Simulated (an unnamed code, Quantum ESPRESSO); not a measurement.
# Band edges of Ta2CS2 MXene, 1 layer under strain, part 2 of 2

Aim: band edges, gap and stiffness of Ta2CS2 MXene, 1 layer under biaxial strain.

Quantum ESPRESSO 7.5; plane-wave DFT, PBE, GBRV ultrasoft pseudopotentials; geometry by the unnamed code with PAW datasets.

So far: The starting structure; Relaxation with the unnamed code.

## (3) The script

Under ESM bc1 levels count from the vacuum, or from the mean of the two vacuum levels where the sheet has a dipole, so band edges at unlike strains can be compared.

Level of this step: plane-wave DFT, PBE, GBRV ultrasoft pseudopotentials (Quantum ESPRESSO 7.5).

run.py

```python
import json
import numpy as np
from ase import Atoms
from ase.calculators.espresso import Espresso, EspressoProfile

profile = EspressoProfile(command='mpirun -n 4 pw.x -nk 4', pseudo_dir='../pseudo')
pseudopotentials = {'C': 'c_pbe_v1.2.uspp.F.UPF', 'S': 's_pbe_v1.4.uspp.F.UPF', 'Ta': 'ta_pbe_v1.uspp.F.UPF'}
system = {'ecutwfc': 40, 'ecutrho': 200, 'occupations': 'smearing', 'smearing': 'fd', 'degauss': 0.002}


def calculator(name, kpts, **extra):
    data = dict(control=dict(tprnfor=True, verbosity='high', disk_io='none'),
                system=system | extra,
                electrons=dict(conv_thr=1e-09, mixing_beta=0.4, mixing_mode='plain',
                               electron_maxstep=100))
    return Espresso(profile=profile, directory=name, pseudopotentials=pseudopotentials, kpts=kpts, input_data=data)


def centre(atoms):
    z = atoms.positions[:, 2]
    atoms.positions[:, 2] -= (z.max() + z.min()) / 2  # ESM wants the slab about z = 0
    return atoms

sheet = Atoms(
    ['S', 'Ta', 'C', 'Ta', 'S'],
    scaled_positions=[
        [0.3333333333, 0.6666666667, 0.3669655454],
        [0.6666666667, 0.3333333333, 0.4438276234],
        [0.0000000000, 0.0000000000, 0.5000000006],
        [0.3333333333, 0.6666666667, 0.5561723754],
        [0.6666666667, 0.3333333333, 0.6330344553]],
    cell=[
        [3.286212623082, 0.000000000000, 0.000000000000],
        [-1.643106311541, 2.845943613826, 0.000000000000],
        [0.000000000000, 0.000000000000, 21.116398075800]],
    pbc=True)

rows = []
for strain in [-0.03, -0.015, 0.0, 0.015, 0.03]:
    atoms = sheet.copy()
    atoms.set_cell(sheet.cell.array * [[1 + strain], [1 + strain], [1]], scale_atoms=True)
    atoms = centre(atoms)
    atoms.calc = calculator(f's{strain:+.3f}', (12, 12, 1), assume_isolated='esm', esm_bc='bc1', nbnd=25)
    energy = atoms.get_potential_energy()
    levels = np.array([atoms.calc.get_eigenvalues(kpt=i) for i in range(len(atoms.calc.get_ibz_k_points()))])
    top, bottom = levels[:, 20].max(), levels[:, 21].min()
    direct = (levels[:, 21] - levels[:, 20]).min()
    rows.append([strain, energy, top, bottom, direct])
    print(f'strain {strain:+.3f}: E = {energy:.5f} eV, valence top {top:.3f}, conduction bottom {bottom:.3f}, '
          f'gap {bottom - top:.3f}, least direct gap {direct:.3f} eV')

x, energy, top, bottom, direct = np.array(rows).T
area = np.linalg.norm(np.cross(*sheet.cell[:2]))
stiffness = np.polyfit(x, energy, 2)[0] / area * 16.0218  # C11 + C12, heights clamped
print(f'valence and conduction edges move by {np.polyfit(x, top, 1)[0]:.2f} and {np.polyfit(x, bottom, 1)[0]:.2f} eV per unit biaxial strain')
print(f'C11 + C12 with clamped heights: {stiffness:.1f} N/m')
json.dump(dict(rows=rows, stiffness=stiffness), open('result.json', 'w'))
```

On the command line:

```
> OMP_NUM_THREADS=1 python run.py
```

What it wrote:

```text
strain -0.030: E = -4677.30807 eV, valence top -4.333, conduction bottom -5.433, gap -1.100, least direct gap 0.101 eV
strain -0.015: E = -4677.46472 eV, valence top -4.383, conduction bottom -5.537, gap -1.154, least direct gap 0.000 eV
strain +0.000: E = -4677.51510 eV, valence top -4.529, conduction bottom -5.671, gap -1.142, least direct gap 0.000 eV
strain +0.015: E = -4677.46998 eV, valence top -4.666, conduction bottom -5.793, gap -1.127, least direct gap 0.000 eV
strain +0.030: E = -4677.33949 eV, valence top -4.797, conduction bottom -5.907, gap -1.110, least direct gap 0.000 eV
valence and conduction edges move by -8.07 and -8.03 eV per unit biaxial strain
C11 + C12 with clamped heights: 364.3 N/m
```

The input that ASE wrote for the first run, and its log:

```
&CONTROL
   verbosity        = 'high'
   tprnfor          = .true.
   disk_io          = 'none'
   pseudo_dir       = '../pseudo'
/
&SYSTEM
   nbnd             = 25
   ecutwfc          = 40
   ecutrho          = 200
   occupations      = 'smearing'
   degauss          = 0.002
   smearing         = 'fd'
   assume_isolated  = 'esm'
   esm_bc           = 'bc1'
   ntyp             = 3
   nat              = 5
   ibrav            = 0
/
&ELECTRONS
   electron_maxstep = 100
   conv_thr         = 1e-09
   mixing_mode      = 'plain'
   mixing_beta      = 0.4
/
&IONS
/
&CELL
/
&FCP
/
&RISM
/
ATOMIC_SPECIES
S 32.06 s_pbe_v1.4.uspp.F.UPF
Ta 180.94788 ta_pbe_v1.uspp.F.UPF
C 12.011 c_pbe_v1.2.uspp.F.UPF

K_POINTS automatic
12 12 1  0 0 0

CELL_PARAMETERS angstrom
3.18762624438954 0.00000000000000 0.00000000000000
-1.59381312219477 2.76056530541122 0.00000000000000
0.00000000000000 0.00000000000000 21.11639807580000

ATOMIC_POSITIONS angstrom
S -0.0000000002 1.8403768704 -2.8092085085  
Ta 1.5938131224 0.9201884350 -1.1861582725  
C 0.0000000000 0.0000000000 0.0000000053  
Ta -0.0000000002 1.8403768704 1.1861582324  
S 1.5938131224 0.9201884350 2.8092085085
```

```text
Program PWSCF v.7.5 starts
[citation notice left out]

     Parallel version (MPI & OpenMP), running on       4 processor cores
     Number of MPI processes:                 4
     Threads/MPI process:                     1

     MPI processes distributed on     1 nodes
[... 1 line left out ...]

Warning: card &CELL ignored
Warning: card &FCP ignored
Warning: card &RISM ignored

     Current dimensions of program PWSCF are:
     Max number of different atomic species (ntypx) = 10
     Max number of k-points (npk) =  40000
     Max angular momentum in pseudopotentials (lmaxx) =  4
     Message from routine setup:
     using ibrav=0 with symmetry is DISCOURAGED, use correct ibrav instead

     K-points division:     npool     =       4
     Subspace diagonalization in iterative solution of the eigenvalue problem:
     a serial algorithm will be used

     G-vector sticks info
     --------------------
     sticks:   dense  smooth     PW     G-vecs:    dense   smooth      PW
     Sum         499     397    121                60017    42641    7349

     Using Slab Decomposition

     bravais-lattice index     =            0
     lattice parameter (alat)  =       6.0237  a.u.
     unit-cell volume          =    1253.9547 (a.u.)^3
     number of atoms/cell      =            5
     number of atomic types    =            3
     number of electrons       =        42.00
     number of Kohn-Sham states=           25
     kinetic-energy cutoff     =      40.0000  Ry
     charge density cutoff     =     200.0000  Ry
     scf convergence threshold =      1.0E-09
     mixing beta               =       0.4000
     number of iterations used =            8  plain     mixing
     Exchange-correlation= SLA  PW   PBE  PBE
                           (   1   4   3   4   0   0   0)

     Effective Screening Medium Method
     =================================
     Boundary Conditions: Vacuum-Slab-Vacuum
     total charge in unit cell        =   0.0000
     grid points for fit at edges     =        4

[... 10 lines left out ...]
     PseudoPot. # 1 for S  read from file:
     ../pseudo/s_pbe_v1.4.uspp.F.UPF
     Pseudo is Ultrasoft + core correction, Zval =  6.0
     Generated by new atomic code, or converted to UPF format
     Using radial grid of  907 points,  6 beta functions with:
                l(1) =   0
                l(2) =   0
                l(3) =   1
                l(4) =   1
                l(5) =   2
                l(6) =   2
     Q(r) pseudized with  8 coefficients,  rinner =    1.300   1.300   1.300
                                                       1.300   1.300

     PseudoPot. # 2 for Ta read from file:
     ../pseudo/ta_pbe_v1.uspp.F.UPF
     Pseudo is Ultrasoft + core correction, Zval = 13.0
     Generated by new atomic code, or converted to UPF format
     Using radial grid of  921 points,  7 beta functions with:
                l(1) =   0
                l(2) =   0
[... 840 lines left out ...]

     negative rho (up, down):  1.974E-01 0.000E+00

     Forces acting on atoms (cartesian axes, Ry/au):

     atom    1 type  1   force =     0.00000000    0.00000000   -0.02815543
     atom    2 type  2   force =     0.00000000   -0.00000000   -0.00183789
     atom    3 type  3   force =     0.00000000    0.00000000    0.00000000
     atom    4 type  2   force =    -0.00000000   -0.00000000    0.00183789
     atom    5 type  1   force =     0.00000000    0.00000000    0.02815543
     The non-local contrib.  to forces
     atom    1 type  1   force =     0.00000000    0.00000000    0.20306305
     atom    2 type  2   force =     0.00000000    0.00000000    0.05498820
     atom    3 type  3   force =     0.00000000    0.00000000    0.00000000
     atom    4 type  2   force =     0.00000000   -0.00000000   -0.05498820
     atom    5 type  1   force =     0.00000000    0.00000000   -0.20306305
     The ionic contribution  to forces
     atom    1 type  1   force =     0.00000000   -0.00000000  -84.26994792
     atom    2 type  2   force =    -0.00000000    0.00000000  -86.22201362
     atom    3 type  3   force =     0.00000000   -0.00000000    0.00000033
     atom    4 type  2   force =     0.00000000   -0.00000000   86.22201311
     atom    5 type  1   force =    -0.00000000    0.00000000   84.26994809
     The local contribution  to forces
     atom    1 type  1   force =     0.00000000   -0.00000000   84.04859501
     atom    2 type  2   force =    -0.00000001    0.00000001   86.16075234
     atom    3 type  3   force =     0.00000000   -0.00000000    0.00000332
     atom    4 type  2   force =     0.00000001   -0.00000001  -86.16072478
     atom    5 type  1   force =    -0.00000000    0.00000000  -84.04858455
     The core correction contribution to forces
     atom    1 type  1   force =    -0.00000000    0.00000000   -0.00987459
     atom    2 type  2   force =     0.00000000   -0.00000000    0.00453390
     atom    3 type  3   force =    -0.00000000    0.00000000    0.00000000
     atom    4 type  2   force =    -0.00000000    0.00000000   -0.00453395
     atom    5 type  1   force =     0.00000000   -0.00000000    0.00987459
     The Hubbard contrib.    to forces
     atom    1 type  1   force =     0.00000000    0.00000000    0.00000000
     atom    2 type  2   force =     0.00000000    0.00000000    0.00000000
     atom    3 type  3   force =     0.00000000    0.00000000    0.00000000
     atom    4 type  2   force =     0.00000000    0.00000000    0.00000000
     atom    5 type  1   force =     0.00000000    0.00000000    0.00000000
     The SCF correction term to forces
     atom    1 type  1   force =     0.00000000    0.00000000    0.00001434
     atom    2 type  2   force =    -0.00000000   -0.00000000   -0.00008521
     atom    3 type  3   force =    -0.00000000   -0.00000000   -0.00000000
     atom    4 type  2   force =     0.00000000    0.00000000    0.00008521
     atom    5 type  1   force =     0.00000000    0.00000000   -0.00001434

     Total force =     0.039903     Total SCF correction =     0.000122
     Message from routine punch:
     Nothing written, as per user request (disk_io='none')

[... 1 line left out ...]

[... 1 line left out ...]

[... 1 line left out ...]

[... 3 lines left out ...]

[... 1 line left out ...]

[... 2 lines left out ...]

[... 1 line left out ...]

[... 1 line left out ...]

=------------------------------------------------------------------------------=
   JOB DONE.
=------------------------------------------------------------------------------=
```

Read from the output:

* biaxial stiffness: 364.3 N/m

The band edge from the vacuum level by biaxial strain:

| biaxial strain (%) | valence top (eV) | conduction bottom (eV) |
| --- | --- | --- |
| -3.00 | -4.33 | -5.43 |
| -1.50 | -4.38 | -5.54 |
| 0.00 | -4.53 | -5.67 |
| 1.50 | -4.67 | -5.79 |
| 3.00 | -4.80 | -5.91 |

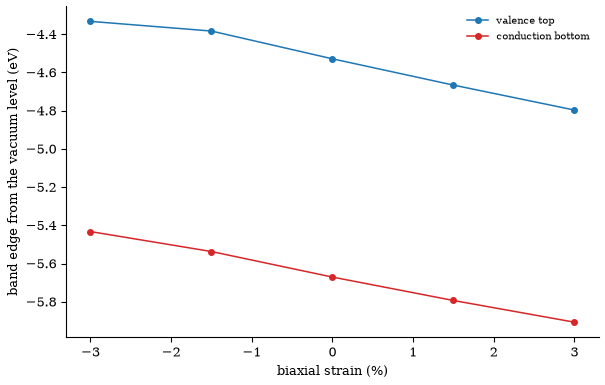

Band edge from the vacuum level against biaxial strain.

Gap against biaxial strain:

| biaxial strain (%) | on the mesh (eV) | least direct (eV) |
| --- | --- | --- |
| -3.00 | -1.1 | 0.101 |
| -1.50 | -1.15 | 0 |
| 0.00 | -1.14 | 0 |
| 1.50 | -1.13 | 0 |
| 3.00 | -1.11 | 0 |

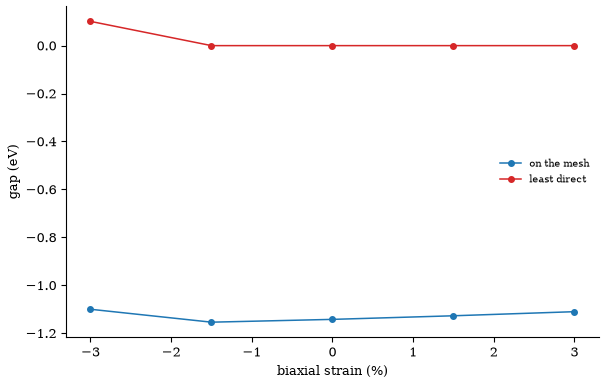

Gap against biaxial strain.

The energy over the lowest by biaxial strain:

| biaxial strain (%) | energy over the lowest (meV) |
| --- | --- |
| -3.00 | 207 |
| -1.50 | 50.4 |
| 0.00 | 0 |
| 1.50 | 45.1 |
| 3.00 | 176 |

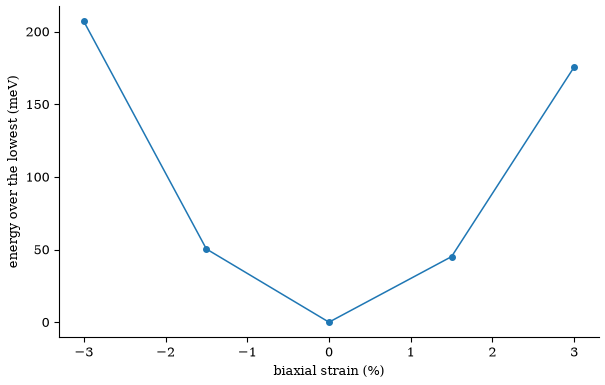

Energy over the lowest, plotted against biaxial strain.

## (4) Running the series: PBE, PseudoDojo norm-conserving

Level of this step: plane-wave DFT, PBE, PseudoDojo norm-conserving pseudopotentials (Quantum ESPRESSO 7.5).

run.py is the input of step 3 with these lines changed:

```diff
@@ -6,4 +6,4 @@
 profile = EspressoProfile(command='mpirun -n 4 pw.x -nk 4', pseudo_dir='../pseudo')
-pseudopotentials = {'C': 'c_pbe_v1.2.uspp.F.UPF', 'S': 's_pbe_v1.4.uspp.F.UPF', 'Ta': 'ta_pbe_v1.uspp.F.UPF'}
-system = {'ecutwfc': 40, 'ecutrho': 200, 'occupations': 'smearing', 'smearing': 'fd', 'degauss': 0.002}
+pseudopotentials = {'C': 'C.dojo-sr-pbe-0.4.1-standard.upf', 'S': 'S.dojo-sr-pbe-0.4.1-standard.upf', 'Ta': 'Ta.dojo-sr-pbe-0.4.1-standard.upf'}
+system = {'ecutwfc': 74, 'ecutrho': 296, 'occupations': 'smearing', 'smearing': 'fd', 'degauss': 0.002}
```

On the command line:

```
> OMP_NUM_THREADS=1 python run.py
```

What it wrote:

```text
strain -0.030: E = -4312.19266 eV, valence top -4.328, conduction bottom -5.426, gap -1.099, least direct gap 0.100 eV
strain -0.015: E = -4312.34780 eV, valence top -4.379, conduction bottom -5.538, gap -1.159, least direct gap 0.000 eV
strain +0.000: E = -4312.39696 eV, valence top -4.525, conduction bottom -5.671, gap -1.147, least direct gap 0.000 eV
strain +0.015: E = -4312.35106 eV, valence top -4.662, conduction bottom -5.794, gap -1.131, least direct gap 0.000 eV
strain +0.030: E = -4312.22014 eV, valence top -4.793, conduction bottom -5.907, gap -1.114, least direct gap 0.000 eV
valence and conduction edges move by -8.09 and -8.11 eV per unit biaxial strain
C11 + C12 with clamped heights: 362.9 N/m
```

Numbers from this step:

```
biaxial stiffness : 362.9 N/m
```

Band edge from the vacuum level against biaxial strain:

| biaxial strain (%) | valence top (eV) | conduction bottom (eV) |
| --- | --- | --- |
| -3.00 | -4.33 | -5.43 |
| -1.50 | -4.38 | -5.54 |
| 0.00 | -4.52 | -5.67 |
| 1.50 | -4.66 | -5.79 |
| 3.00 | -4.79 | -5.91 |

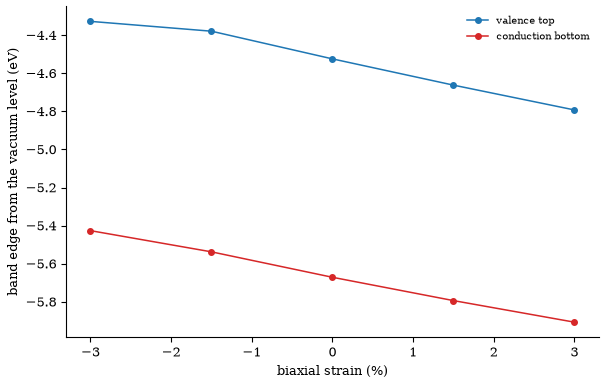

Band edge from the vacuum level against biaxial strain.

Gap against biaxial strain:

| biaxial strain (%) | on the mesh (eV) | least direct (eV) |
| --- | --- | --- |
| -3.00 | -1.10 | 0.0999 |
| -1.50 | -1.16 | 0 |
| 0.00 | -1.15 | 0 |
| 1.50 | -1.13 | 0 |
| 3.00 | -1.11 | 0 |

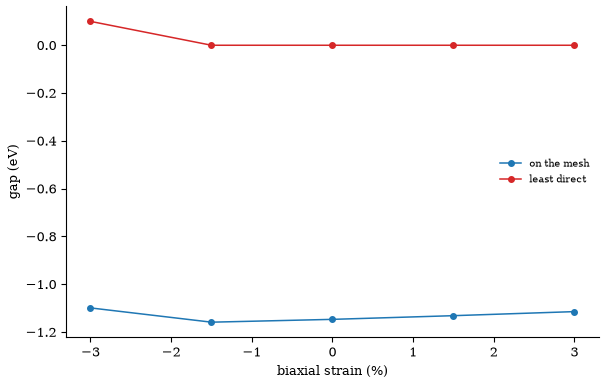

Gap, plotted against biaxial strain.

Table of energy over the lowest by biaxial strain:

| biaxial strain (%) | energy over the lowest (meV) |
| --- | --- |
| -3.00 | 204 |
| -1.50 | 49.2 |
| 0.00 | 0 |
| 1.50 | 45.9 |
| 3.00 | 177 |

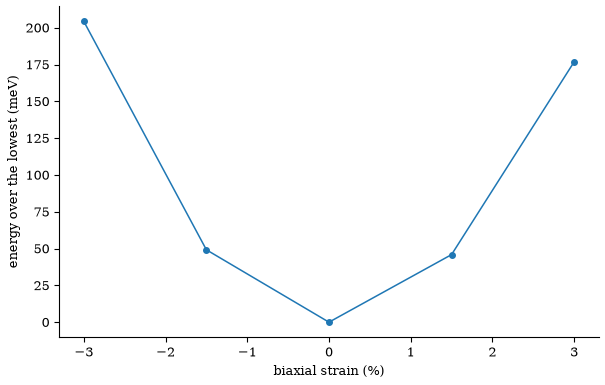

Energy over the lowest against biaxial strain.

## (5) The script, with ecutwcf = 40

Another try, with an input changed as a hurried user might.

Level of this step: plane-wave DFT, PBE, GBRV ultrasoft pseudopotentials (Quantum ESPRESSO 7.5).

run.py is the input of step 3 with these lines changed:

```diff
@@ -7,3 +7,3 @@
 pseudopotentials = {'C': 'c_pbe_v1.2.uspp.F.UPF', 'S': 's_pbe_v1.4.uspp.F.UPF', 'Ta': 'ta_pbe_v1.uspp.F.UPF'}
-system = {'ecutwfc': 40, 'ecutrho': 200, 'occupations': 'smearing', 'smearing': 'fd', 'degauss': 0.002}
+system = {'ecutwfc': 40, 'ecutrho': 200, 'occupations': 'smearing', 'smearing': 'fd', 'degauss': 0.002, 'ecutwcf': 40}
 
@@ -14,3 +14,3 @@
                 electrons=dict(conv_thr=1e-09, mixing_beta=0.4, mixing_mode='plain',
-                               electron_maxstep=100))
+                               electron_maxstep=60))
     return Espresso(profile=profile, directory=name, pseudopotentials=pseudopotentials, kpts=kpts, input_data=data)
@@ -38,3 +38,3 @@
 rows = []
-for strain in [-0.03, -0.015, 0.0, 0.015, 0.03]:
+for strain in [-0.03, -0.015, 0.0]:
     atoms = sheet.copy()
```

On the command line:

```
> OMP_NUM_THREADS=1 python run.py
```

What it wrote:

```text
subprocess.CalledProcessError: the calculator's command failed
```

Hardware: 4 MPI ranks.

The input that ASE wrote for the run that failed, and its log:

```
&CONTROL
   verbosity        = 'high'
   tprnfor          = .true.
   disk_io          = 'none'
   pseudo_dir       = '../pseudo'
/
&SYSTEM
   nbnd             = 25
   ecutwfc          = 40
   ecutrho          = 200
   occupations      = 'smearing'
   degauss          = 0.002
   smearing         = 'fd'
   assume_isolated  = 'esm'
   esm_bc           = 'bc1'
   ecutwcf          = 40
   ntyp             = 3
   nat              = 5
   ibrav            = 0
/
&ELECTRONS
   electron_maxstep = 60
   conv_thr         = 1e-09
   mixing_mode      = 'plain'
   mixing_beta      = 0.4
/
&IONS
/
&CELL
/
&FCP
/
&RISM
/
ATOMIC_SPECIES
S 32.06 s_pbe_v1.4.uspp.F.UPF
Ta 180.94788 ta_pbe_v1.uspp.F.UPF
C 12.011 c_pbe_v1.2.uspp.F.UPF

K_POINTS automatic
12 12 1  0 0 0

CELL_PARAMETERS angstrom
3.18762624438954 0.00000000000000 0.00000000000000
-1.59381312219477 2.76056530541122 0.00000000000000
0.00000000000000 0.00000000000000 21.11639807580000

ATOMIC_POSITIONS angstrom
S -0.0000000002 1.8403768704 -2.8092085085  
Ta 1.5938131224 0.9201884350 -1.1861582725  
C 0.0000000000 0.0000000000 0.0000000053  
Ta -0.0000000002 1.8403768704 1.1861582324  
S 1.5938131224 0.9201884350 2.8092085085
```

```text
Program PWSCF v.7.5 starts
[citation notice left out]

     Parallel version (MPI & OpenMP), running on       4 processor cores
     Number of MPI processes:                 4
     Threads/MPI process:                     1

     MPI processes distributed on     1 nodes
[... 1 line left out ...]

 %%%%%%%%%%%%%%%%%%%%%%%%%%%%%%%%%%%%%%%%%%%%%%%%%%%%%%%%%%%%%%%%%%%%%%%%%%%%%%
     Error in routine  read_namelists (1):
      bad line in namelist &system: "   ecutwcf          = 40" (error could be in the previous line)
 %%%%%%%%%%%%%%%%%%%%%%%%%%%%%%%%%%%%%%%%%%%%%%%%%%%%%%%%%%%%%%%%%%%%%%%%%%%%%%

     stopping ...
```

The program refused the input before any cycle.

A key was misspelt on purpose.

The namelist reader stops at a key that the namelist doesn't hold; the line has to be put right or, where the proper key already stands in the input, deleted.

## (6) Worked from the printed numbers

Under equal strain ε in the plane, E = A (C11 + C12) ε². From the points at ±1.5 %: d²E/dε² = (50.38 + 45.12 − 2 × 0.00) meV / 0.015² = 424 eV, and 424/(2 × 9.352 Å²) × 16.02 = 364 N/m.

## (7) Summary of results

```yaml
c11_c12_heights_clamped_pbe_gbrv_ultrasoft: 364 N/m
c11_c12_heights_clamped_pbe_pseudodojo_norm_conserving: 363 N/m
```

The sheet's biaxial stiffness comes to 364 N/m (PBE, GBRV ultrasoft). The bands overlap at every strain: the sheet is a metal, and edges by band count are no gaps. Heights are clamped under strain, which makes a sheet with several atomic planes too stiff. Semilocal gaps are too small. Spin-orbit coupling is left out; depending on the atoms that carry the levels of interest, it can split and shift them by tenths of an eV to an eV or more.

[Logs are printed without paths, hosts, clocks, repeated set-up lines and the standing remarks that a program may print on its own settings, such as how far it seeks lower states.]

[Hosts, paths, dates, database ids (printed as entryN), source tags and the programs' standing remarks are cut or masked in the printed files.]

[Maps of the electrostatic potential energy from the unnamed code leave out the sawtooth potential of an applied field or a dipole correction, so their vacuum need not be flat; planar profiles and work functions include it.]
